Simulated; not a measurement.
# Electron bands of 2H-MoS₂ bilayer, 3R (AB)

2H-MoS₂ bilayer, 3R (AB), with a = 3.116 Å in the plane. The bands below were computed with PBEsol (a plane-wave cutoff of 420 eV and 18 × 18 × 1 k-points). Zero is the top of the valence band.

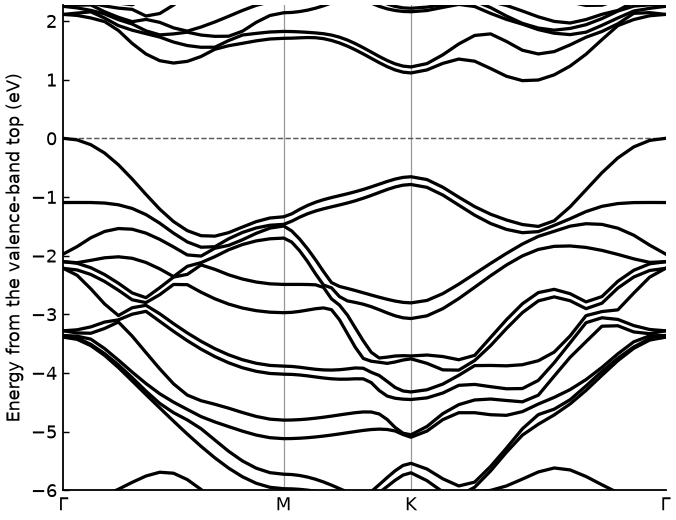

Along this path the valence-band top lies at Γ and the conduction-band bottom between K and Γ (about 44 % of the way from K). The gap between them is 0.98 eV and indirect; the smallest vertical gap is 1.77 eV, at K. Gaps from PBEsol tend to fall short of measured ones, often by a third or more. The run leaves out spin–orbit coupling, which splits some of these bands by up to a few tenths of an eV.

| point | highest filled (eV) | lowest empty (eV) | difference (eV) |
| --- | --- | --- | --- |
| Γ | 0.00 | 2.11 | 2.11 |
| M | −1.34 | 1.71 | 3.04 |
| K | −0.66 | 1.11 | 1.77 |

Measured cost: 20 s on 4 threads of Intel Xeon Platinum 8375C at 2.90GHz (Ice Lake), shared host (SCF, bands and DOS, PBEsol-D3(BJ), MoS2, 6 atoms, k-mesh 18×18×1, cutoff 420 eV).
